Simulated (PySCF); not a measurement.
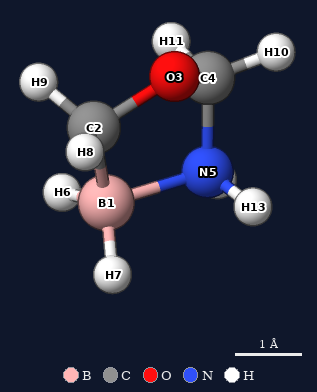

This is the input geometry for a relaxation of C2H8BNO. A ball-and-stick model, seen from a free direction.

The start comes from GFN2-xTB. Its atoms were then displaced at random by about 0.01 Å.

The calculation used PBE0-D3(BJ)/def2-SVP geometry optimisation, gas phase in PySCF 2.14.0, density-fitted response routines.

```xyz
13

B     0.2226   -1.1804    0.0962
C     1.3306   -0.0442   -0.3314
O     0.5952    1.1937   -0.5883
C    -0.4862    1.1777    0.1829
N    -1.1205   -0.1696   -0.0090
H     0.2804   -1.5123    1.2189
H     0.0546   -2.0340   -0.6911
H     1.8970   -0.2413   -1.2547
H     2.0745    0.1587    0.4753
H    -1.1838    1.9849   -0.1301
H    -0.3075    1.2783    1.2719
H    -1.8221   -0.3906    0.6945
H    -1.5288   -0.2378   -0.9454
```

> What does the optimiser find from here?

Over 10 geometry steps the energy falls by 2.61 kcal/mol. The largest moves after the best rigid fit, 0.11 Å, are those of H6 and H7. By element the largest moves are H 0.11 Å, B 0.05 Å, N 0.05 Å, O 0.05 Å, C 0.04 Å. Some distances before and after: B1–H6 1.172 → 1.225 Å, B1–N5 1.684 → 1.648 Å, O3–C4 1.328 → 1.361 Å, C2–O3 1.463 → 1.447 Å. Among the angles between lasting bonds that change: H6–B1–H7 116.3° → 113.1°, O3–C4–H11 116.0° → 113.7°, B1–N5–C4 101.2° → 103.3°. The run took 46 s on 1 thread of Arm Neoverse V1 (shared host).

History of the run:

```
step  E − E(0), kcal/mol
   0                0.00
   1               -1.98
   2               -2.33
   3               -2.39
   4               -2.41
   5               -2.44
   6               -2.48
   7               -2.55
   8               -2.59
   9               -2.60
  10               -2.61
```

Final geometry:

```xyz
13

B     0.2097   -1.1613    0.0527
C     1.3420   -0.0302   -0.3076
O     0.6089    1.1758   -0.6279
C    -0.5059    1.1914    0.1524
N    -1.1031   -0.1648    0.0331
H     0.2837   -1.6208    1.1855
H     0.0225   -2.0170   -0.8001
H     1.9635   -0.2540   -1.1860
H     2.0244    0.1931    0.5344
H    -1.1962    1.9775   -0.1934
H    -0.2924    1.3349    1.2323
H    -1.7665   -0.3827    0.7757
H    -1.5848   -0.2590   -0.8614
```

After the run, drawn alike:

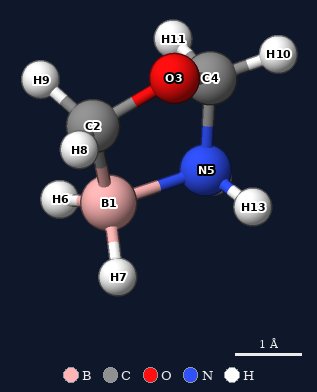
